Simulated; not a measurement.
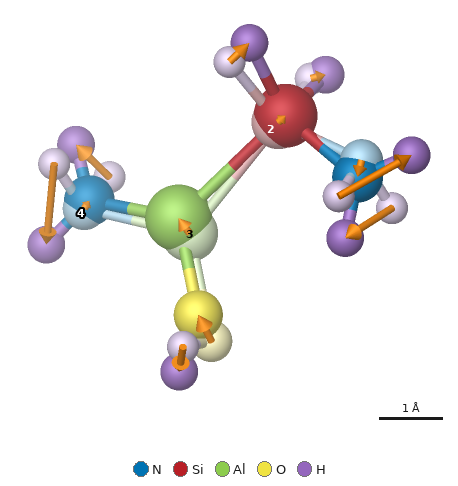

A relaxation of AlSiN2H7O. The starting structure is drawn faded, the final one solid; orange arrows show the displacements, at their true length. The two geometries are superimposed by the best rigid fit.

Style: ball-and-stick. Shown at a tilt.

The run prepares the start of a later molecular dynamics calculation, from a guessed geometry.

All numbers below come from UKS PBE0-D4/6-31G. Settings: collinear spin; force threshold 0.02 eV/Å; at most 40 steps.

Atoms of which element are displaced furthest, and by how much?

Hydrogen: up to 1.51 Å, against 0.55 Å for oxygen.

What did the optimiser do to the structure, and how much energy did it gain?

Over 22 accepted moves (24 points after the start) the energy falls by 219.0 kJ/mol. Largest force component: 4 eV/Å at the start, 0.013 eV/Å at the end. The line search rejected the trial steps at points 5, 13 of the run, counted from 0. The largest move after the best rigid fit is that of an H atom, 1.51 Å. By element the largest moves are H 1.51 Å, O 0.55 Å, Al 0.30 Å, N 0.27 Å, Si 0.16 Å. Some distances before and after: Al–N 1.984 → 1.792 Å, Al–O 1.819 → 1.721 Å, Al–Si 2.358 → 2.437 Å, H–N 1.084 → 1.011 Å. Bond angles that change, for instance: Al–O–H 103.8° → 145.4°, Al–N–H 100.4° → 123.5°, Al–N–H 105.4° → 125.0°. Among other motions, groups turn about Al–O by about 90°.

Limits of the set-up: the basis has no polarisation functions, which atoms past neon need.

Time and hardware: the PBE0-D4/6-31G relaxation behind this (12 atoms in its input) took 2.9 min of wall time on one thread of Arm Neoverse V2, with a peak memory of 0.22 GiB. The command was `dft run input.yaml --threads 1 --pin off --max-ram 2048MiB --backend cpu --events-out ev --progress --plain --runs-dir out`. The host was shared, so the time is rough. The program was a development build.
